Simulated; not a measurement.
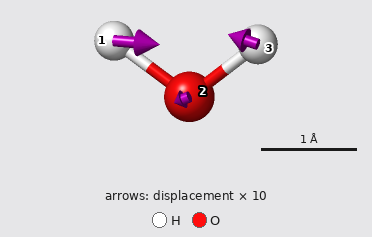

This is a relaxation of H₂O. The starting structure is drawn; purple arrows show the displacements, 10 times their true length. The two geometries are superimposed by the best rigid fit.

The picture is a ball-and-stick view, seen at a tilt.

It is one of the separated reactants of a reaction.

Method: RKS PBE0-D4/def2-TZVP. Settings: force threshold 0.005 eV/Å; at most 200 steps.

Atoms of which element are displaced furthest, and by how much?

Answer. Hydrogen: up to 0.051 Å, against 0.019 Å for oxygen.

What did the optimiser do to the structure, and how much energy did it gain?

Answer. After 4 geometry steps the energy has fallen by 8.05 kJ/mol. Largest force component: 2.2 eV/Å at the start, 0.0005 eV/Å at the end. H1 moves most after the best rigid fit: 0.051 Å. Largest moves by element: H 0.051 Å, O 0.019 Å. Some distances before and after: H1–O2 1.013 → 0.960 Å. Among the angles between lasting bonds that change: H1–O2–H3 109.0° → 105.1°. The run took of the order of 1.7 core-seconds on a shared host.

Hardware used: 4 threads of AMD EPYC 7R13. The machine was shared with other jobs. The program was a development build.
